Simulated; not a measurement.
GeH$_{3}$S···C$_{4}$H$_{9}$

```xyz
18

Ge   -0.4038   -2.5701    1.1150
S    -0.3534   -1.8550   -0.9348
C     0.1744    0.9289   -0.3907
C    -0.4357    1.3942   -1.6515
C    -0.5753    1.0965    0.8678
C     1.5154    0.4767   -0.3851
H     1.1606   -0.6571   -0.6148
H    -1.7832   -2.3018    1.7650
H    -0.0993   -4.0780    1.2326
H     0.6431   -1.8319    1.9994
H    -1.5175    1.2771   -1.6577
H    -0.2044    2.4669   -1.7441
H     0.0003    0.8922   -2.5145
H    -0.1559    0.5035    1.6793
H    -1.6356    0.8791    0.7472
H    -0.4831    2.1570    1.1513
H     2.1275    0.7592   -1.2383
H     2.0260    0.4628    0.5738
```

A transition-state structure; geometry: PBE0-D4/def2-TZVP.

Theory: RKS PBE0-D4/def2-TZVPP.

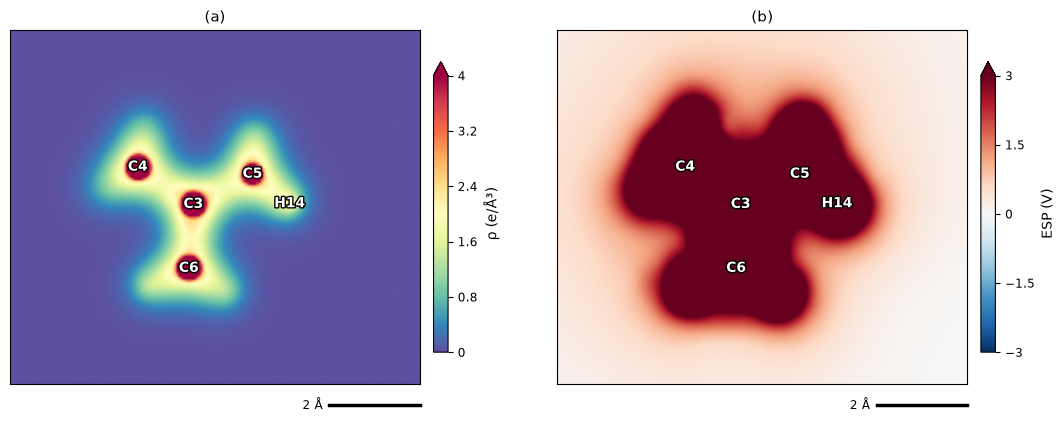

Figure 1. (a) electron density; (b) molecular electrostatic potential on the plane of atoms C4, C3 and C6.

Q: What does the map show?

A: Atoms in the plane: C and H.
C–C (1.42 Å): ρ at the midpoint is about 2.1 e/Å³.
C–H (1.09 Å): ρ at the midpoint is about 2 e/Å³.
C–C (1.47 Å): the density is about 1.9 e/Å³ at the midpoint.
The potential has no marked negative region in this plane.

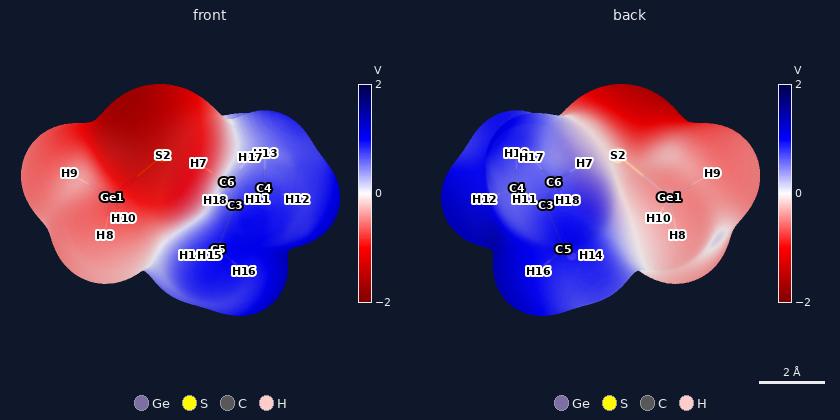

Figure 2. The molecular electrostatic potential painted on the density surface at 0.001 e/bohr³, seen from the front and from behind; red is negative and blue positive.

Q: Describe the electrostatic potential map.

A: The most negative region (about −1.7 V) lies over S2, the most positive (about +1.4 V) over C3, C4, H12 and H16.

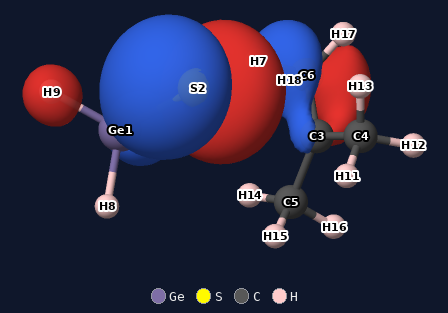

Figure 3. One frontier orbital at ±0.08 Å⁻³ᐟ² (red and blue are the two phases), seen across its widest extent.

Q: Which orbital is it: HOMO or LUMO?

A: The HOMO, at −5.65 eV. It lies mainly on S2 (about 70 %), C6 (about 10 %) and Ge1 (about 10 %); largely a lone pair of S2.

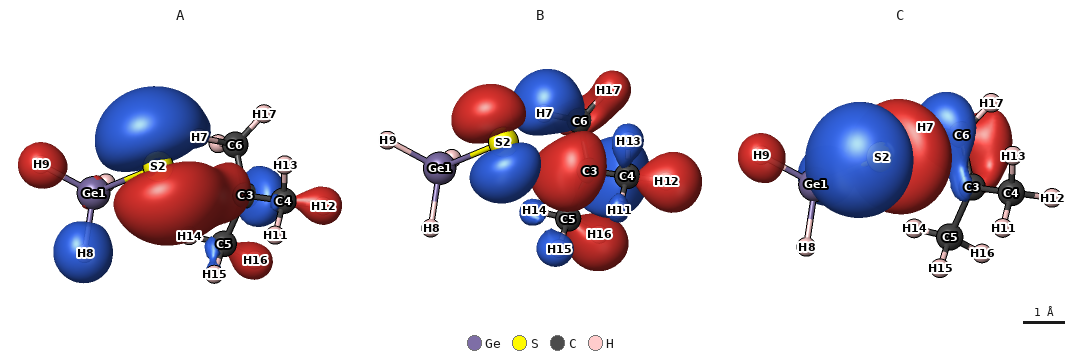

Figure 4. Three frontier orbitals at ±0.08 Å⁻³ᐟ² (red and blue are the two phases), in no order.

Q: Which picture is the HOMO−1, the HOMO and the LUMO?

A: A is the HOMO−1 (−6.02 eV). It lies mainly on S2 (about 70 %), Ge1 (about 10 %) and C3 (about 5 %); largely a lone pair of S2. C is the HOMO (−5.65 eV). Its weight (Hirshfeld) is mainly on S2 (about 70 %), C6 (about 10 %) and Ge1 (about 10 %); largely a lone pair of S2. B is the LUMO (−2.72 eV). Its weight (Hirshfeld) is mainly on C3 (about 40 %), S2 (about 15 %), C6 (about 10 %), C5 (about 5 %) and C4 (about 5 %).

Q: What is the HOMO–LUMO gap?

A: 2.93 eV between the orbital energies.

Time and hardware: a run of the PBE0-D4/def2-TZVPP calculation behind this (18 atoms in its input) took 2.6 s on one NVIDIA H100 GPU, with 2 threads of AMD EPYC 7R13. The command was `dft run in.yaml --threads 2 --pin off --events-out ev --progress --plain --max-ram 20480MiB --backend cuda --devices 0, --max-vram 18GiB`. The host and GPU were shared with other jobs. The program was a development build.
